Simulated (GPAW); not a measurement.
# Quasiparticle gap of RbBr (honeycomb monolayer) in GPAW

Aim: the G0W0 gap of RbBr (honeycomb monolayer) on PBE, step by step.

Main program and level: GPAW 26.7.0; PBE and many-body steps on it, plane waves.

### 1. The structure

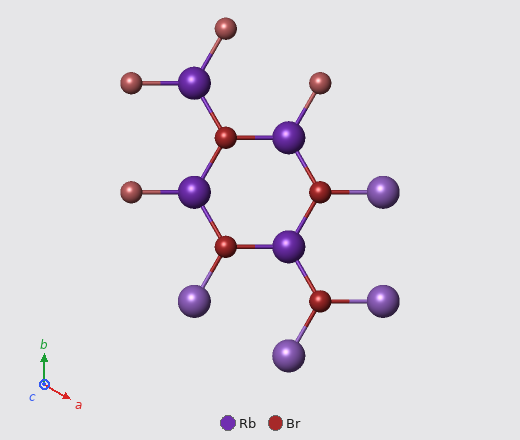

The starting structure, seen from above (rubidium purple, bromine red). 2×2×1 cells are drawn. Some periodic images of atoms are drawn too.

The cell holds 2 atoms: 1 Rb and 1 Br. Cell: a = 5.227 Å, b = 5.227 Å, c = 11.400 Å, α = 90.0°, β = 90.0°, γ = 120.0°. Vacuum lies along c.

The start is a generated structure, not a measured one.

### 2. Relaxation

This step: GPAW 26.7.0; DFT, PBE, plane waves, PAW.

A relaxation at this level of theory: leftover forces would pass straight into the levels.

Input file run.py:

```python
import json
import numpy as np
from gpaw.mpi import world
from ase import Atoms
from ase.constraints import FixSymmetry
from ase.filters import FrechetCellFilter
from ase.optimize import BFGS
from gpaw import GPAW, PW, FermiDirac

atoms = Atoms(['Rb', 'Br'],
    cell=[[5.2270568164, 0.0000000000, 0.0000000000],
      [-2.6135284082, 4.5267639900, 0.0000000000],
      [0.0000000000, 0.0000000000, 11.4000000000]],
    scaled_positions=[[0.3333333333, 0.6666666667, 0.4824561404],
      [0.6666666667, 0.3333333333, 0.5175438596]],
    pbc=(True, True, False))
atoms.set_constraint(FixSymmetry(atoms))
atoms.calc = GPAW(mode=PW(550),
    xc='PBE',
    kpts={'size': (6, 6, 1), 'gamma': True},
    occupations=FermiDirac(0.02),
    convergence={'density': 1e-5},
    txt='relax.txt')
steps = []
opt = BFGS(FrechetCellFilter(atoms, mask=[1, 1, 0, 0, 0, 1]), logfile='bfgs.log')
opt.attach(lambda: steps.append([atoms.get_potential_energy(), atoms.cell[:], atoms.positions.copy(), atoms.get_forces()]))
converged = opt.run(fmax=0.03, steps=50)
res = {'converged': bool(converged), 'steps': steps, 'cell': atoms.cell[:], 'frac': atoms.get_scaled_positions()}

if world.rank == 0:
    with open('result.json', 'w') as f:
        json.dump(res, f, default=lambda x: x.tolist())
```

On the command line:

```console
$ mpirun -n 8 gpaw python run.py
```

Numbers of over 12 decimals in the logs are rounded to 6 here.

Output:

```text
Step     Time          Energy          fmax
BFGS:    0        -5.446924        1.303106
BFGS:    1        -5.492214        1.107081
BFGS:    2        -5.625968        0.223933
[...]
BFGS:   10        -5.653185        0.055777
BFGS:   11        -5.653689        0.002158
```

Run time: 51 s. Hardware: 8 MPI ranks of Intel Xeon Platinum 8259CL at 2.50GHz (Skylake/Cascade Lake), shared host; peak memory 2.2 GiB; 6.7 min of CPU time.

The steps of the relaxation:

| step | energy less that of the first step (eV) | largest force (eV/Å) |
| --- | --- | --- |
| 1 | 0.0000 | 0.1177 |
| 2 | -0.0453 | 0.0826 |
| 3 | -0.1790 | 0.0647 |
| 4 | -0.1863 | 0.0892 |
| 5 | -0.1871 | 0.0955 |
| 6 | -0.1875 | 0.0970 |
| 7 | -0.1892 | 0.0965 |
| 8 | -0.1921 | 0.0878 |
| 9 | -0.1970 | 0.0628 |
| 10 | -0.2023 | 0.0298 |
| 11 | -0.2063 | 0.0052 |
| 12 | -0.2068 | 0.0003 |

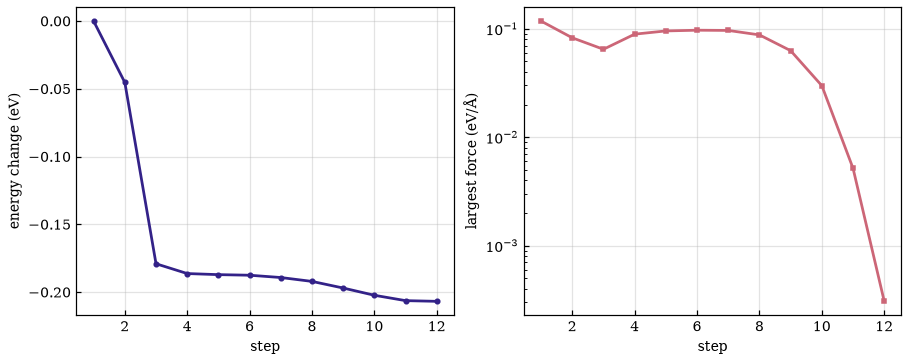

Energy and largest force along the relaxation.

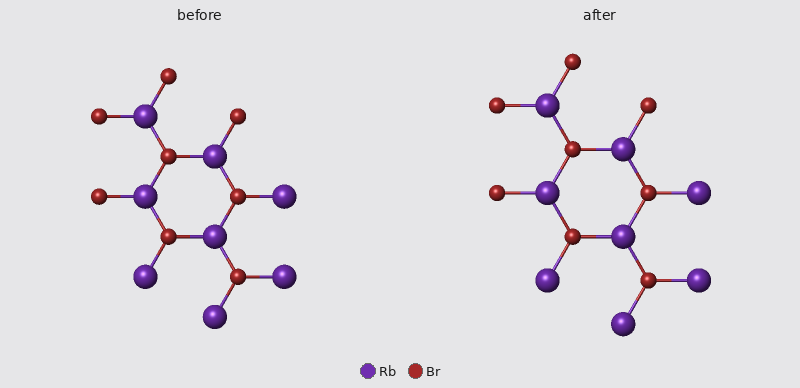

The structure before and after the relaxation, drawn at the same scale.

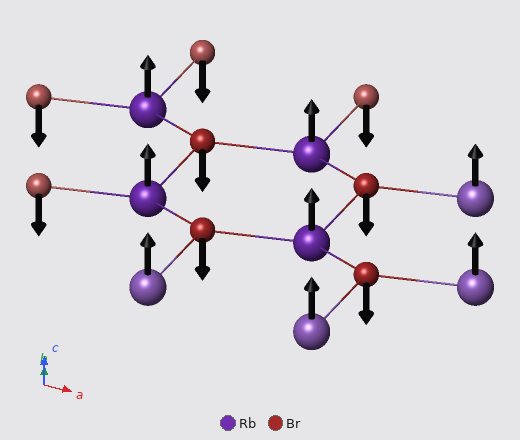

Displacements in the relaxation, exaggerated; the longest in the cell stands for 0.20 Å. 2×2×1 cells are drawn. Some periodic images of atoms are drawn too.

The atoms that moved most (Å):

| atom | dx | dy | dz | length |
| --- | --- | --- | --- | --- |
| Rb1 | 0.000 | 0.000 | 0.199 | 0.199 |
| Br2 | 0.000 | 0.000 | -0.199 | 0.199 |

Final coordinates:

```cif
data_structure
_symmetry_space_group_name_H-M 'P 1'
_symmetry_Int_Tables_number 1
_cell_length_a 5.6984
_cell_length_b 5.6984
_cell_length_c 11.4000
_cell_angle_alpha 90.000
_cell_angle_beta 90.000
_cell_angle_gamma 120.000
_cell_volume 320.58
loop_
_atom_site_label
_atom_site_type_symbol
_atom_site_fract_x
_atom_site_fract_y
_atom_site_fract_z
_atom_site_occupancy
Rb1 Rb 0.33333 0.66667 0.49994 1
Br2 Br 0.66667 0.33333 0.50006 1
```

### 3. Ground state

The ground-state density comes first.

Input file run.py:

```python
import json
import numpy as np
from gpaw.mpi import world
from ase import Atoms
from gpaw import GPAW, PW, FermiDirac

atoms = Atoms(['Rb', 'Br'],
    cell=[[5.6983548979, 0.0000000000, 0.0000000000],
      [-2.8491774489, 4.9349201013, 0.0000000000],
      [0.0000000000, 0.0000000000, 11.4000000000]],
    scaled_positions=[[0.3333333333, 0.6666666667, 0.4999416689],
      [0.6666666667, 0.3333333333, 0.5000577698]],
    pbc=(True, True, False))
calc = GPAW(mode=PW(450),
    xc='PBE',
    kpts={'size': (6, 6, 1), 'gamma': True},
    occupations=FermiDirac(0.001),
    nbands=-7,
    convergence={'density': 1e-6, 'bands': -3},
    maxiter=100,
    txt='gs.txt')
atoms.calc = calc
res = {'energy': atoms.get_potential_energy()}
kpts = calc.get_ibz_k_points()
res['kpts'] = kpts
res['eigenvalues'] = [calc.get_eigenvalues(kpt=k) for k in range(len(kpts))]
res['n_electrons'] = calc.get_number_of_electrons()
calc.write('gs.gpw')

if world.rank == 0:
    with open('result.json', 'w') as f:
        json.dump(res, f, default=lambda x: x.tolist())
```

On the command line:

```console
$ mpirun -n 8 gpaw python run.py
```

Output:

```text
__  _  _
 | _ |_)|_||  |
 |__||  | ||/\| - 26.7.0

Input parameters:
  mode=PW(ecut=450.000000),
  convergence={'density': 1e-06, 'bands': -3},
  kpts=MonkhorstPack(size=(6, 6, 1), gamma=True),
  maxiter=100,
  nbands=-7,
  occupations=Occupations(name='fermi-dirac', width=0.001, fixmagmom=False),
  xc=XC(name='PBE')
  [... matrices ...]
Diagonalizing LCAO Hamiltonian
Converting LCAO to pw mode

        Rb    Br

Atoms  # Å, Bohr magnetons
|   | symbol |         x |        y |        z |    initial magnetic moments |
| 0 |     Rb | -0.000000 | 3.289947 | 5.699335 | ( 0.0000,  0.0000,  0.0000) |
| 1 |     Br |  2.849177 | 1.644973 | 5.700659 | ( 0.0000,  0.0000,  0.0000) |

Unit cell  # Å
| periodic |         x |        y |         z |   lengths |     angles |
|      yes |  5.698355 | 0.000000 |  0.000000 |  5.698355 |  90.000000 |
|      yes | -2.849177 | 4.934920 |  0.000000 |  5.698355 |  90.000000 |
|       no |  0.000000 | 0.000000 | 11.400000 | 11.400000 | 120.000000 |

Number of symmetries: 6
Symmetry operations  # r_c * U_cc + t_c -> r_c
|   | kind |            matrix            |
| 0 |  σ   |  1, 1, 0,  0,-1, 0,  0, 0, 1 |
| 1 |  E   |  1, 0, 0,  0, 1, 0,  0, 0, 1 |
| 2 |  C3  |  0, 1, 0, -1,-1, 0,  0, 0, 1 |
| 3 |  σ   |  0,-1, 0, -1, 0, 0,  0, 0, 1 |
| 4 |  σ   | -1, 0, 0,  1, 1, 0,  0, 0, 1 |
| 5 |  C3  | -1,-1, 0,  1, 0, 0,  0, 0, 1 |

BZ-sampling:
  Number of BZ points: 36
  Number of IBZ points: 7

  Monkhorst-Pack size: [6, 6, 1]
  Monkhorst-Pack shift: [0.083333, 0.083333, 0.0]

K-points  # in reciprocal-cell coordinates
|   |                                coordinates |     weight |
| 0 | (  0.00000000,   0.00000000,   0.00000000) | 0.02777778 |
| 1 | (  0.16666667,   0.00000000,   0.00000000) | 0.16666667 |
| 2 | (  0.33333333,  -0.16666667,   0.00000000) | 0.16666667 |
| 3 | (  0.33333333,   0.00000000,   0.00000000) | 0.16666667 |
| 4 | (  0.33333333,   0.33333333,   0.00000000) | 0.05555556 |
| 5 | (  0.50000000,   0.33333333,   0.00000000) | 0.33333333 |
| 6 | (  0.50000000,   0.50000000,   0.00000000) | 0.08333333 |

Plane wave coefficients: 6975
Cutoff: 450.000000 eV

Spin-components: 1 (collinear spins)
Bands:           15
Projectors:      10
Spin-degeneracy: 2
Datatype:        complex128

  Storage: CPU
  Wave functions: 11_536_560 bytes (1_442_070 per core)
  Projectors: 16_151_184 bytes (2_018_898 per core)
  [... matrices ...]
Parallelization:
  kpt:    4
  domain: 2
  band:   1

Density:
  Valence electrons: 16.0
  Components: 1
  Grid points: [28 28 56]
  Charge: 0.0  # |e|

Potential:
  Grid points: [28 28 56]

species:
  Rb:
    name:    Rubidium
    Z:       37.0
    valence: 9
    core:    28
    charge:  0.0  # [|e|]
    compensation charges:
      type: gauss
      rc: 0.38  # [Å]
      lmax: 2
    cutoffs:
      filter: 2.43  # [Å]
      core: 1.99  # [Å]
    projectors
    | kind |    occ | energy [eV] | rcut [Å] |
    |   4s |  2.000 |     -31.879 |    1.376 |
    |   5s |  1.000 |      -2.231 |    1.376 |
    |   4p |  6.000 |     -15.966 |    1.270 |
    |    p |        |      11.245 |    1.270 |
    |    d |        |       0.000 |    1.217 |

    Using partial waves for Rb as LCAO basis

  Br:
    name:    Bromine
    Z:       35.0
    valence: 7
    core:    28
    charge:  0.0  # [|e|]
    compensation charges:
      type: gauss
      rc: 0.35  # [Å]
      lmax: 2
    cutoffs:
      filter: 1.98  # [Å]
      core: 2.38  # [Å]
    projectors
    | kind |    occ | energy [eV] | rcut [Å] |
    |   4s |  2.000 |     -20.121 |    1.111 |
    |   4p |  5.000 |      -7.861 |    1.111 |
    |    s |        |       7.091 |    1.111 |
    |    p |        |      19.351 |    1.111 |
    |    d |        |       0.000 |    1.111 |

    Using partial waves for Br as LCAO basis

Reference energy: -152005.600152  # eV

eigensolver:
  PPCG
  Converge bands: -3
  niter=2

density mixing:
  MSR1-Mixer
  Pratt-step length: 0.05
  Maximum mixing coefficient: 0.75
  Old densities: 10
  SVD Regularization: 0.005
  Good broyden scale: 1.0
  Trust region scale: 1.0
  Backstep threshold: 4.0
  History deletion threshold: 6.0
  Fourier metric: weight=20.0, sigma=0.015

occupation numbers:
  Fermi-Dirac:
    width: 0.0010  # eV

poisson solver:
  ecut: 3600.000000  # eV

xc functional:
  name: PBE with 2 nearest neighbor stencil

Initialization done in: 1.690 s

convergence criteria:
- Maximum integral of absolute [dens]ity change: 1e-06 electrons / valence electron
- Maximum [total energy] change in last 3 cyles: 0.0005 eV / valence electron
- Maximum integral of absolute [eigenst]ate change: 4e-08 eV^2 / valence electron
maximum number of iterations: 100

SCF iterations
|iter     |     time |      energy | eigst |  dens |
|iter:   1|  |   -6.036990 | +1.62 |       |
|iter:   2|  |   -5.963612 | +0.31 | -1.15 |
|iter:   3|  |   -5.652763 | -0.69 | -1.18 |
|iter:   4|  |   -5.650506 | -1.53 | -1.58 |
|iter:   5|  |   -5.650737c| -2.18 | -2.01 |
|iter:   6|  |   -5.650787c| -2.35 | -2.83 |
|iter:   7|  |   -5.650795c| -3.63 | -3.31 |
|iter:   8|  |   -5.650795c| -4.67 | -4.28 |
|iter:   9|  |   -5.650795c| -5.59 | -5.04 |
|iter:  10|  |   -5.650795c| -6.49 | -5.84 |
|iter:  11|  |   -5.650795c| -6.98 | -6.36c|
|iter:  12|  |   -5.650795c| -7.68c| -6.82c|

Converged in 12 steps
SCF loop duration: 3.485 s (0.290 s/step)
Energy contributions relative to reference atoms: (reference = -152005.600152)
  [... matrices ...]
Energy contributions:
  Kinetic:           7.813942
  Coulomb:          -7.429472
  Zero:             -0.056176
  External:          0.000000
  Xc:               -5.979089
  Entropy:          -0.000000
  Spinorbit:         0.000000
  ----------------------------
  Free energy:      -5.650795
  Extrapolated:     -5.650795

dipole moment: (-2.003425, 1.156673, -0.000800)  # |e|*Ang

Fermi level: -2.776
Eigenvalues  # (at kpt = [0.000, 0.000, 0.000])
| band index |      eig [eV] | occ [0-2] |
|          0 |       -29.335 |     2.000 |
|          1 |       -16.151 |     2.000 |
|          2 |       -13.541 |     2.000 |
|          3 |       -13.421 |     2.000 |
|          4 |       -13.421 |     2.000 |
|          5 |        -4.470 |     2.000 |
|          6 |        -4.470 |     2.000 |
|          7 |        -4.272 |     2.000 |
|          8 |        -0.097 |     0.000 |
|          9 |         1.494 |     0.000 |
|         10 |         1.717 |     0.000 |
|         11 |         3.281 |     0.000 |
|         12 |         3.801 |     0.000 |
|         13 |         4.332 |     0.000 |
|         14 |         4.406 |     0.000 |

Gap: 4.175 eV
Transition (v -> c):
  (s=0, k=0, n=7, [0.00, 0.00, 0.00]) -> (s=0, k=0, n=8, [0.00, 0.00, 0.00])
No difference between direct/indirect transitions
vacuum-level: 1.467  # V
# Writing to gs.gpw (mode='')
  [... matrices ...]
```

Run time: 7.4 s. Hardware: 8 MPI ranks; peak memory 1.4 GiB; 57 s of CPU time.

Numbers from this step:

| Quantity | Value |
| --- | --- |
| total energy | -5.651 eV |
| gap | 4.175 eV |
| k of the valence top | 0, 0, 0 |
| k of the conduction bottom | 0, 0, 0 |
| least direct gap | 4.175 eV |

The gap is direct, at Γ.

### 4. Empty states on the mesh, 6×6×1 mesh, 530 bands

The sums over transitions need many empty states on a uniform mesh; this step solves for them.

Input file run.py:

```python
import json
import numpy as np
from gpaw.mpi import world
from gpaw import GPAW

calc = GPAW('gs.gpw').fixed_density(kpts={'size': (6, 6, 1), 'gamma': True},
    parallel={'domain': 1, 'band': 1},
    txt='nscf.txt')
calc.diagonalize_full_hamiltonian(nbands=530)
calc.write('full.gpw', mode='all')
res = {}
kpts = calc.get_ibz_k_points()
res['kpts'] = kpts
res['eigenvalues'] = [calc.get_eigenvalues(kpt=k) for k in range(len(kpts))]
res['n_electrons'] = calc.get_number_of_electrons()

if world.rank == 0:
    with open('result.json', 'w') as f:
        json.dump(res, f, default=lambda x: x.tolist())
```

On the command line:

```console
$ mpirun -n 7 gpaw python run.py
```

Output:

```text
Diagonalizing LCAO Hamiltonian
Converting LCAO to pw mode
convergence criteria:
- Maximum integral of absolute [eigenst]ate change: 4e-08 eV^2 / valence electron
maximum number of iterations: 100

SCF iterations
|iter     |     time |      energy | eigst |  dens |
|iter:   1|  |             | +1.51 |       |
|iter:   2|  |             | +0.37 |       |
|iter:   3|  |             | -0.58 |       |
[...]
|iter:  13|  |             | -6.91 |       |
|iter:  14|  |             | -7.34 |       |
|iter:  15|  |             | -7.68c|       |
SCF steps: 15
  __  _  _
 | _ |_)|_||  |
 |__||  | ||/\| - 26.7.0

Input parameters:
  mode=PW(ecut=450.000000),
  convergence={'density': 1e-06, 'bands': -3},
  gpts=array([28, 28, 56]),
  kpts=MonkhorstPack(size=(6, 6, 1), gamma=True),
  maxiter=100,
  nbands=15,
  occupations=Occupations(name='fermi-dirac', width=0.001, fixmagmom=False),
  parallel={'domain': 1, 'band': 1},
  xc=XC(name='PBE')
Matrix size: 6867x6867
# Writing to full.gpw (mode='all')
  [... matrices ...]

timing:  # [seconds]
  Total: 222.172  # ━━━━━━━━━━━━━━━━━━━━━━━━━━━━━━━━━━━━━━━━━━━━━━━━━━━━━━━━━
```

The job ended after 3.8 min (7 MPI ranks; peak memory 22 GiB).

This step gave:

```yaml
gap: 4.175 eV
k_of_the_valence_top: 0, 0, 0
k_of_the_conduction_bottom: 0, 0, 0
least_direct_gap: 4.175 eV
k_points_computed: 7
lowest_point_of_the_top_converged_band_above_the_valence_top: 82.3828 eV
```

On this mesh the gap is 4.175 eV.

[end of part 1 of 2]

[Paths, hosts, dates, memory and timing lines, banners, echoed tables and standing remarks are left out of the program output.]

[Logs are printed without paths, hosts, clocks, repeated set-up lines and the standing remarks that a program may print on its own settings, such as how far it seeks lower states.]

[Runs of the session that timed out or met a known fault of the program may be left out.]

[Hosts, paths, dates, database ids (printed as entryN), source tags and the programs' standing remarks are cut or masked in the printed files.]
